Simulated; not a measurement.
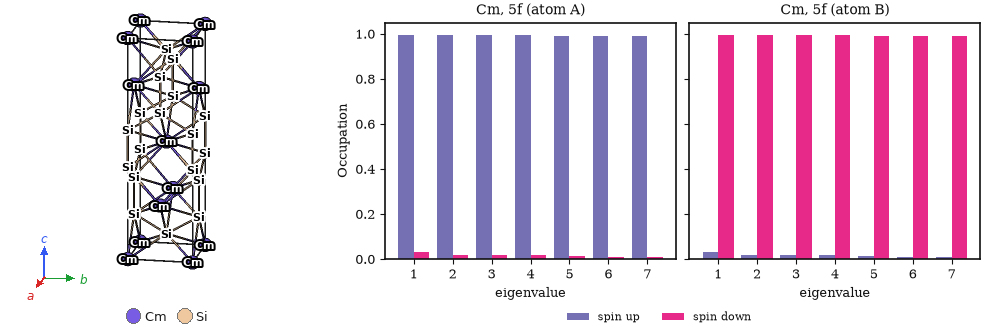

Eigenvalues of the local occupation matrix of the f shell, one panel for each unlike atom (Löwdin-orthogonalised atomic projectors). The structure is drawn too.

Structure: CmSi2, space group I4_1/amd, 6 atoms in the cell, ThSi2 type.

Level of theory: DFT PBE+U, scalar-relativistic, plane waves, PAW, Ueff = 4 eV on Cm f, spin-polarised, 8×8×8 k mesh, 420 eV cutoff.

### How many states of the shell are filled, counting eigenvalues over 0.6?

Counting eigenvalues over 0.6 as filled, Cm (atom A) has 7 filled f states (f⁷), 7 up and 0 down; the eigenvalues sum to 7.1; Cm (atom B) has 7 filled f states (f⁷), 0 up and 7 down; the eigenvalues sum to 7.1. The small eigenvalues come from mixing with neighbours' orbitals.

The run may have settled in a state above the lowest, so this need not be the ground state. The cell is at 11 GPa in this functional. Spin-orbit coupling is left out, which matters for Cm.

The PBE+U single point behind this (6 atoms in its input) took 8 s of wall time on 8 threads of Arm Neoverse V1, with a peak memory of 0.86 GiB. The host was shared, and the program was a development build.
